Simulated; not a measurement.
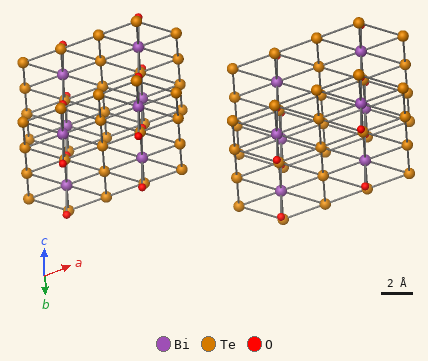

Two geometries of a crystal of BiTe$_{3}$O (a generated structure, set up in P6/mmm) (coarse preliminary run), drawn at one scale. One is the start of a relaxation, the other its converged end. The picture is a ball-and-stick view of the cell of the calculation, seen from a free direction.

These are results of DFT PBE, scalar-relativistic, plane waves, PAW, not measurements. Set-up: plane-wave cutoff 420 eV; k-point mesh 3 × 3 × 4; occupations gaussian; smearing width 0.1 eV; no spin polarisation; cell and atoms relaxed; force threshold 0.04 eV/Å; at most 70 steps.

### Which of the two is the end point?

The right one is the relaxed one. The energy falls by 508 meV per atom in 6 accepted moves (8 points after the start). All forces vanish by symmetry, so only the cell relaxes. Pressure: 12.07 GPa at the start and 0.04 GPa at the end. At 2 points the geometry stayed and the basis and grid were re-selected for the new cell (energy shift of 10.3 meV per atom at most each time). The atoms keep their places relative to the cell (all moves are under 0.005 Å). The drawn cell changes as follows: a = b 5.926 → 6.598 Å (+11.3 %), c 4.796 → 4.196 Å (−12.5 %); the volume changes by +8.5 %. Some distances before and after: Te–Te 2.963 → 3.299 Å, Bi–Te 2.963 → 3.299 Å, Bi–O 2.398 → 2.098 Å. The space group stays P6/mmm (No. 191).

Timing: the PBE cell relaxation behind this (5 atoms in its input) took 32 s of wall time on one thread of Arm Neoverse V2, with a peak memory of 0.42 GiB. Command: `dft run input.yaml --threads 1 --pin off --max-ram 2560MiB --backend cpu --events-out ev --progress --plain --runs-dir out`. The host was shared with other jobs. The program was a development build.
